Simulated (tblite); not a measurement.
**Geometry relaxation, with input and output: C3H5AlCl3N (part 1 of 4)**

The run: geometry relaxation of C3H5AlCl3N. Method and program: GFN2-xTB geometry optimisation, gas phase (tblite 0.8.0).

It belongs to a series of runs on one base structure; here: H on C replaced by CHCl2.

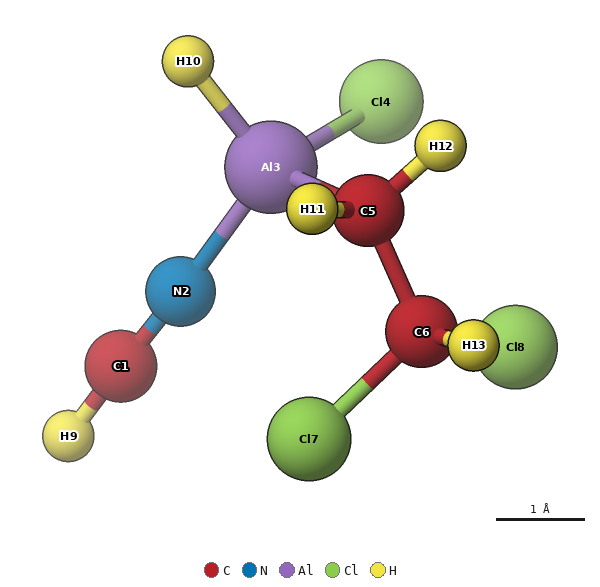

*The input geometry (ball-and-stick view, seen at a tilt; atoms are numbered from 1 in the order of the input). Sticks mark near contacts.*

Summary:

- outcome: converged
- total energy: −725.1559 eV
- hardware: 1 CPU thread, shared host
- wall time: 1.1 s
- peak memory: 0.18 GiB

The input:
```
{"job": {"kind": "relax", "xc": "GFN2-xTB", "basis": "xTB"}, "charge": 0, "multiplicity": 1}
C      2.795400     0.784300     0.110000
N      1.901000     0.040300     0.116100
Al     0.512700    -1.202700     0.167500
Cl     0.540600    -2.374900    -1.708700
C     -1.255100    -0.363000     0.448400
C     -1.442000     0.933100    -0.311200
Cl    -0.216400     2.121200     0.200600
Cl    -1.304200     0.729200    -2.065900
H      3.589500     1.483400     0.094800
H      0.757500    -2.239500     1.356500
H     -1.373900    -0.139500     1.528900
H     -2.046000    -1.074600     0.117900
H     -2.463600     1.303200    -0.072600
```

The first line tells a small driver script what to run in tblite; the rest is the geometry in Å.

Launch command:
```bash
OMP_NUM_THREADS=1 python <driver script> task.json out
```

Log:
```
step      E/eV     max force
  0    -724.30039    3.328
  1    -724.31488    9.747
  2    -724.72399    1.378
  3    -724.80099    0.574
  4    -724.82468    0.623
  5    -724.85004    0.497
  6    -724.86788    0.427
  7    -724.88471    0.368
  8    -724.89508    0.277
  9    -724.90204    0.238
 10    -724.90742    0.229
 11    -724.91326    0.267
 12    -724.92047    0.290
 13    -724.92824    0.304
 14    -724.93417    0.204
 15    -724.93713    0.130
 16    -724.93862    0.109
 17    -724.93974    0.087
 18    -724.94063    0.065
 19    -724.94141    0.072
 20    -724.94217    0.076
 21    -724.94310    0.085
 22    -724.94423    0.117
 23    -724.94555    0.121
 24    -724.94702    0.110
 25    -724.94852    0.111
 26    -724.94986    0.097
 27    -724.95117    0.117
 28    -724.95283    0.134
 29    -724.95518    0.174
 30    -724.95810    0.195
 31    -724.96091    0.128
 32    -724.96322    0.161
 33    -724.96519    0.176
 34    -724.96767    0.210
 35    -724.97072    0.257
 36    -724.97333    0.301
 37    -724.97619    0.192
 38    -724.97911    0.162
 39    -724.98201    0.164
 40    -724.98835    0.287
 41    -724.99579    0.330
 42    -725.00323    0.240
 43    -725.00910    0.246
 44    -725.01258    0.194
 45    -725.01365    0.318
 46    -725.01995    0.181
 47    -725.02566    0.256
 48    -725.03062    0.246
 49    -725.03430    0.188
 50    -725.03682    0.177
 51    -725.04005    0.122
 52    -725.04284    0.206
 53    -725.04547    0.214
 54    -725.04747    0.130
 55    -725.04890    0.088
 56    -725.05027    0.116
 57    -725.05183    0.193
 58    -725.05314    0.169
 59    -725.05394    0.104
 60    -725.05440    0.060
 61    -725.05485    0.070
 62    -725.05558    0.129
 63    -725.05638    0.145
 64    -725.05751    0.123
 65    -725.05920    0.168
 66    -725.06164    0.216
 67    -725.06419    0.176
 68    -725.06618    0.125
 69    -725.06733    0.088
 70    -725.06843    0.111
 71    -725.07061    0.167
 72    -725.07384    0.169
 73    -725.07634    0.111
 74    -725.07749    0.116
 75    -725.07845    0.098
 76    -725.07925    0.111
 77    -725.08043    0.130
 78    -725.08224    0.109
 79    -725.08450    0.103
 80    -725.08573    0.128
 81    -725.08846    0.154
 82    -725.09262    0.179
 83    -725.09818    0.174
 84    -725.10266    0.162
 85    -725.10382    0.363
 86    -725.10879    0.147
 87    -725.11134    0.128
 88    -725.11575    0.141
 89    -725.12127    0.211
 90    -725.12500    0.187
 91    -725.12736    0.159
 92    -725.12886    0.103
 93    -725.13037    0.108
 94    -725.13201    0.124
 95    -725.13270    0.100
 96    -725.13311    0.048
 97    -725.13337    0.042
 98    -725.13362    0.052
 99    -725.13394    0.055
100    -725.13428    0.044
101    -725.13473    0.063
102    -725.13546    0.095
103    -725.13667    0.132
104    -725.13845    0.161
105    -725.14088    0.167
106    -725.14361    0.327
107    -725.14615    0.176
108    -725.14763    0.418
109    -725.14942    0.281
110    -725.15015    0.053
111    -725.15058    0.079
112    -725.15104    0.082
113    -725.15188    0.066
114    -725.15288    0.066
115    -725.15391    0.066
116    -725.15437    0.157
117    -725.15428    0.332
118    -725.15499    0.107
119    -725.15511    0.055
120    -725.15534    0.032
121    -725.15553    0.033
122    -725.15569    0.045
123    -725.15580    0.047
124    -725.15585    0.030
125    -725.15587    0.014
126    -725.15588    0.009
```

Trajectory as extended XYZ (Å, eV, eV/Å), 62 of the 127 frames kept, from step=0 to step=126:
```
13
Properties=species:S:1:pos:R:3:forces:R:3 step=0 energy=-724.30039
C     2.7954    0.7843    0.1100   -1.7050  -1.5780  -0.0770
N     1.9010    0.0403    0.1161    2.4850   2.0430   0.0320
Al    0.5127   -1.2027    0.1675   -0.6240  -3.0760  -1.1070
Cl    0.5406   -2.3749   -1.7087    0.2620   1.0350   1.2440
C    -1.2551   -0.3630    0.4484    0.1090   0.2960  -0.0690
C    -1.4420    0.9331   -0.3112   -1.0400  -0.0900   0.5710
Cl   -0.2164    2.1212    0.2006   -0.3540  -0.0490  -0.0020
Cl   -1.3042    0.7292   -2.0659    0.0310  -0.0590   0.1140
H     3.5895    1.4834    0.0948    0.0670   0.0450   0.0100
H     0.7575   -2.2395    1.3565    0.2700   0.6670  -0.2830
H    -1.3739   -0.1395    1.5289   -0.3360  -0.1510  -0.4370
H    -2.0460   -1.0746    0.1179    0.2860   0.4410   0.3870
H    -2.4636    1.3032   -0.0726    0.5490   0.4760  -0.3840
13
Properties=species:S:1:pos:R:3:forces:R:3 step=2 energy=-724.72399
C     2.7998    0.7833    0.1070    0.2940   0.1620  -0.0550
N     1.9253    0.0592    0.1176   -0.3350  -0.3890   0.0320
Al    0.4929   -1.3012    0.1308   -0.3700  -1.2330  -0.4930
Cl    0.5495   -2.3412   -1.6682    0.2520   0.4080   0.4050
C    -1.2504   -0.3541    0.4459    0.3230  -0.0660  -0.0830
C    -1.4727    0.9298   -0.2939    0.4510  -0.1510  -0.0900
Cl   -0.2283    2.1197    0.2006   -0.3560   0.0120   0.0210
Cl   -1.3034    0.7273   -2.0617   -0.0630  -0.0460   0.2120
H     3.5868    1.4805    0.0952    0.2640   0.2180   0.0030
H     0.7668   -2.2181    1.3478    0.2850   0.2850  -0.0090
H    -1.3851   -0.1444    1.5152   -0.2170  -0.0830  -0.0790
H    -2.0372   -1.0604    0.1306   -0.0050   0.1770   0.2210
H    -2.4484    1.3201   -0.0847   -0.5230   0.7050  -0.0860
13
Properties=species:S:1:pos:R:3:forces:R:3 step=4 energy=-724.82468
C     2.8052    0.7834    0.1042   -0.2910  -0.2740  -0.0200
N     1.9262    0.0546    0.1190    0.2520   0.0630  -0.0040
Al    0.4723   -1.3687    0.1110   -0.2120  -0.0920   0.2950
Cl    0.5628   -2.3219   -1.6519    0.2560  -0.1840  -0.5370
C    -1.2368   -0.3557    0.4431    0.0810  -0.0650   0.0120
C    -1.4708    0.9270   -0.2917   -0.0590   0.1300  -0.0190
Cl   -0.2447    2.1211    0.2019   -0.1720   0.1440   0.0640
Cl   -1.3056    0.7246   -2.0532   -0.0450  -0.0620   0.0610
H     3.5957    1.4876    0.0955    0.0420   0.0220   0.0000
H     0.7814   -2.2021    1.3465    0.2880   0.0480   0.1840
H    -1.3959   -0.1490    1.5085   -0.0570  -0.0570  -0.0030
H    -2.0359   -1.0501    0.1422   -0.0960   0.0480   0.0900
H    -2.4583    1.3496   -0.0927    0.0140   0.2790  -0.1220
13
Properties=species:S:1:pos:R:3:forces:R:3 step=6 energy=-724.86788
C     2.8030    0.7770    0.1010    0.1260   0.1080   0.0000
N     1.9309    0.0436    0.1195    0.0030  -0.1420  -0.0180
Al    0.4464   -1.4142    0.1178    0.0900   0.0760  -0.1100
Cl    0.5904   -2.3237   -1.6814    0.1930  -0.0710  -0.2160
C    -1.2269   -0.3591    0.4424   -0.3730   0.2070   0.0260
C    -1.4740    0.9345   -0.2912   -0.1970   0.0570   0.0950
Cl   -0.2666    2.1340    0.2080    0.0010   0.2070   0.0810
Cl   -1.3102    0.7181   -2.0445   -0.0090  -0.0510  -0.0710
H     3.6007    1.4903    0.0955   -0.2590  -0.2430  -0.0100
H     0.8126   -2.1902    1.3614    0.2430  -0.0670   0.2480
H    -1.4057   -0.1559    1.5051    0.0660  -0.0180   0.0650
H    -2.0427   -1.0408    0.1553   -0.0970  -0.0090  -0.0180
H    -2.4625    1.3867   -0.1064    0.2130  -0.0520  -0.0730
13
Properties=species:S:1:pos:R:3:forces:R:3 step=8 energy=-724.89508
C     2.8006    0.7712    0.0986    0.0210  -0.0010   0.0110
N     1.9378    0.0284    0.1186   -0.1200  -0.2160  -0.0300
Al    0.4325   -1.4435    0.1151    0.1670   0.0950  -0.2000
Cl    0.6239   -2.3286   -1.7148    0.1150   0.0680   0.1600
C    -1.2400   -0.3515    0.4433   -0.1740   0.0350   0.0250
C    -1.4829    0.9437   -0.2876    0.0260   0.0290  -0.0020
Cl   -0.2838    2.1565    0.2176    0.0310   0.1080   0.0390
Cl   -1.3144    0.7102   -2.0413    0.0250  -0.0120  -0.0330
H     3.5925    1.4810    0.0947   -0.1010  -0.0880  -0.0160
H     0.8518   -2.1844    1.3868    0.1110   0.0230   0.0010
H    -1.4091   -0.1617    1.5081    0.0750   0.0400   0.1120
H    -2.0557   -1.0344    0.1635   -0.1560   0.0010  -0.0750
H    -2.4578    1.4136   -0.1205   -0.0180  -0.0810   0.0060
13
Properties=species:S:1:pos:R:3:forces:R:3 step=10 energy=-724.90742
C     2.7943    0.7635    0.0988   -0.1480  -0.1720   0.0010
N     1.9369    0.0126    0.1160   -0.0170  -0.0880  -0.0320
Al    0.4400   -1.4386    0.1060    0.0260   0.0430   0.0310
Cl    0.6430   -2.3291   -1.7202    0.1040   0.0740   0.1640
C    -1.2562   -0.3474    0.4457    0.1160  -0.1090   0.0070
C    -1.4839    0.9492   -0.2868    0.0660  -0.0100  -0.0060
Cl   -0.2868    2.1714    0.2234   -0.0340  -0.0190  -0.0080
Cl   -1.3139    0.7069   -2.0427    0.0470   0.0180   0.0480
H     3.5826    1.4717    0.0934   -0.0090   0.0060  -0.0080
H     0.8721   -2.1821    1.3956    0.0440   0.1270  -0.1860
H    -1.4043   -0.1608    1.5168    0.0170   0.0260  -0.0100
H    -2.0712   -1.0324    0.1606   -0.1040   0.1020  -0.0090
H    -2.4570    1.4156   -0.1244   -0.1090   0.0020   0.0080
13
Properties=species:S:1:pos:R:3:forces:R:3 step=12 energy=-724.92047
C     2.7806    0.7450    0.0988   -0.0780  -0.1220  -0.0210
N     1.9313   -0.0157    0.1102    0.0470   0.0320  -0.0260
Al    0.4499   -1.4307    0.0984   -0.1510   0.0400   0.2440
Cl    0.6748   -2.3232   -1.7128    0.1030  -0.0030  -0.0060
C    -1.2664   -0.3500    0.4486    0.1600  -0.0340  -0.0410
C    -1.4826    0.9544   -0.2847   -0.0410  -0.0540   0.0480
Cl   -0.2934    2.1869    0.2295   -0.0680  -0.1140  -0.0300
Cl   -1.3089    0.7046   -2.0402    0.0680   0.0400   0.0770
H     3.5672    1.4588    0.0913   -0.0740  -0.0490   0.0060
H     0.9000   -2.1681    1.3899    0.0200   0.1430  -0.2010
H    -1.3974   -0.1581    1.5246   -0.0180  -0.0250  -0.1350
H    -2.0970   -1.0204    0.1573    0.0370   0.1680   0.0860
H    -2.4625    1.4169   -0.1287   -0.0020  -0.0230   0.0000
13
Properties=species:S:1:pos:R:3:forces:R:3 step=14 energy=-724.93417
C     2.7652    0.7199    0.0968    0.0650   0.0230  -0.0350
N     1.9247   -0.0489    0.1021   -0.0260   0.0390  -0.0180
Al    0.4475   -1.4284    0.1019   -0.1800   0.0540   0.0800
Cl    0.7197   -2.3145   -1.7036    0.0660  -0.0410  -0.0690
C    -1.2677   -0.3536    0.4488   -0.0310   0.1150  -0.0390
C    -1.4843    0.9568   -0.2790   -0.0680  -0.0240   0.0140
Cl   -0.3073    2.1971    0.2350   -0.0180  -0.1070   0.0020
Cl   -1.2989    0.7044   -2.0318    0.0710   0.0420   0.0120
H     3.5455    1.4413    0.0894   -0.0790  -0.0660   0.0130
H     0.9355   -2.1414    1.3719    0.0220   0.0350  -0.0020
H    -1.3921   -0.1575    1.5242   -0.0050  -0.0400  -0.0820
H    -2.1229   -0.9948    0.1612    0.1100   0.0730   0.0990
H    -2.4692    1.4202   -0.1346    0.0740  -0.1010   0.0250
13
Properties=species:S:1:pos:R:3:forces:R:3 step=17 energy=-724.93974
C     2.7623    0.7110    0.0931   -0.0150  -0.0170  -0.0220
N     1.9195   -0.0547    0.0978   -0.0580   0.0210  -0.0220
Al    0.4333   -1.4243    0.1046   -0.0040  -0.0230  -0.0840
Cl    0.7377   -2.3136   -1.7019    0.0220  -0.0020   0.0200
C    -1.2685   -0.3473    0.4466   -0.0080  -0.0060   0.0200
C    -1.4868    0.9565   -0.2786    0.0310   0.0300  -0.0390
Cl   -0.3116    2.1907    0.2375    0.0340  -0.0120   0.0400
Cl   -1.2891    0.7085   -2.0293    0.0470   0.0250  -0.0400
H     3.5362    1.4336    0.0899    0.0320   0.0120   0.0050
H     0.9466   -2.1300    1.3662   -0.0100   0.0170   0.0390
H    -1.3908   -0.1594    1.5198    0.0070   0.0270   0.0510
H    -2.1236   -0.9834    0.1698   -0.0270  -0.0540   0.0160
H    -2.4695    1.4129   -0.1331   -0.0530  -0.0200   0.0150
13
Properties=species:S:1:pos:R:3:forces:R:3 step=19 energy=-724.94141
C     2.7601    0.7065    0.0898   -0.0340  -0.0120  -0.0110
N     1.9130   -0.0548    0.0941   -0.0200   0.0510  -0.0290
Al    0.4279   -1.4219    0.0998    0.0430  -0.0480   0.0160
Cl    0.7465   -2.3142   -1.7006    0.0150  -0.0180  -0.0120
C    -1.2711   -0.3442    0.4473    0.0180  -0.0680   0.0160
C    -1.4863    0.9585   -0.2811    0.0070  -0.0110   0.0110
Cl   -0.3100    2.1870    0.2418    0.0160   0.0100   0.0350
Cl   -1.2811    0.7123   -2.0319    0.0310   0.0250  -0.0070
H     3.5338    1.4303    0.0905    0.0230  -0.0120   0.0010
H     0.9499   -2.1247    1.3673   -0.0400   0.0450  -0.0190
H    -1.3892   -0.1579    1.5220    0.0070   0.0420   0.0160
H    -2.1256   -0.9833    0.1744   -0.0350  -0.0310   0.0100
H    -2.4723    1.4067   -0.1312   -0.0300   0.0260  -0.0250
13
Properties=species:S:1:pos:R:3:forces:R:3 step=21 energy=-724.94310
C     2.7566    0.7020    0.0853   -0.0030   0.0380  -0.0010
N     1.9034   -0.0523    0.0876   -0.0170   0.0430  -0.0350
Al    0.4247   -1.4250    0.0953    0.0380  -0.0020   0.0600
Cl    0.7586   -2.3161   -1.7005    0.0080  -0.0370  -0.0410
C    -1.2731   -0.3456    0.4490   -0.0100  -0.0330  -0.0080
C    -1.4859    0.9596   -0.2822   -0.0250  -0.0600   0.0540
Cl   -0.3081    2.1844    0.2495   -0.0290   0.0000   0.0230
Cl   -1.2701    0.7183   -2.0345    0.0150   0.0220   0.0510
H     3.5325    1.4252    0.0912   -0.0030  -0.0480  -0.0040
H     0.9516   -2.1147    1.3676   -0.0380   0.0280  -0.0180
H    -1.3870   -0.1532    1.5250    0.0130   0.0190  -0.0460
H    -2.1308   -0.9848    0.1808   -0.0090   0.0090   0.0200
H    -2.4770    1.4029   -0.1319    0.0600   0.0220  -0.0560
13
Properties=species:S:1:pos:R:3:forces:R:3 step=23 energy=-724.94555
C     2.7510    0.6989    0.0784    0.0050   0.0560   0.0070
N     1.8874   -0.0433    0.0751   -0.0270   0.0180  -0.0360
Al    0.4227   -1.4312    0.0919    0.0030   0.0690  -0.0210
Cl    0.7754   -2.3219   -1.7032   -0.0110  -0.0250   0.0020
C    -1.2758   -0.3509    0.4510   -0.0290   0.0230  -0.0290
C    -1.4861    0.9563   -0.2804   -0.0010  -0.0480   0.0280
Cl   -0.3077    2.1797    0.2631   -0.0780  -0.0220   0.0230
Cl   -1.2526    0.7290   -2.0340    0.0020  -0.0050   0.0880
H     3.5327    1.4151    0.0920    0.0080  -0.0450  -0.0090
H     0.9498   -2.0986    1.3678   -0.0020  -0.0260   0.0390
H    -1.3831   -0.1449    1.5261    0.0220  -0.0320  -0.0620
H    -2.1386   -0.9878    0.1922   -0.0010   0.0320   0.0220
H    -2.4796    1.4001   -0.1376    0.1090   0.0040  -0.0530
13
Properties=species:S:1:pos:R:3:forces:R:3 step=25 energy=-724.94852
C     2.7428    0.6987    0.0707   -0.0300   0.0110   0.0030
N     1.8669   -0.0288    0.0570   -0.0110   0.0220  -0.0310
Al    0.4219   -1.4325    0.0863   -0.0260   0.0660  -0.0860
Cl    0.7929   -2.3314   -1.7060   -0.0330   0.0060   0.0720
C    -1.2803   -0.3572    0.4515    0.0060   0.0160  -0.0260
C    -1.4850    0.9491   -0.2769    0.0470   0.0310  -0.0400
Cl   -0.3123    2.1723    0.2817   -0.0640  -0.0080   0.0500
Cl   -1.2312    0.7413   -2.0275    0.0150  -0.0550   0.0250
H     3.5351    1.4006    0.0922    0.0460  -0.0050  -0.0070
H     0.9456   -2.0816    1.3710    0.0240  -0.0430   0.0490
H    -1.3765   -0.1370    1.5234    0.0240  -0.0800  -0.0030
H    -2.1484   -0.9902    0.2070   -0.0230   0.0280   0.0040
H    -2.4756    1.3972   -0.1482    0.0250   0.0100  -0.0100
```

Hardware: one thread of Arm Neoverse V2. The machine was shared with other jobs.
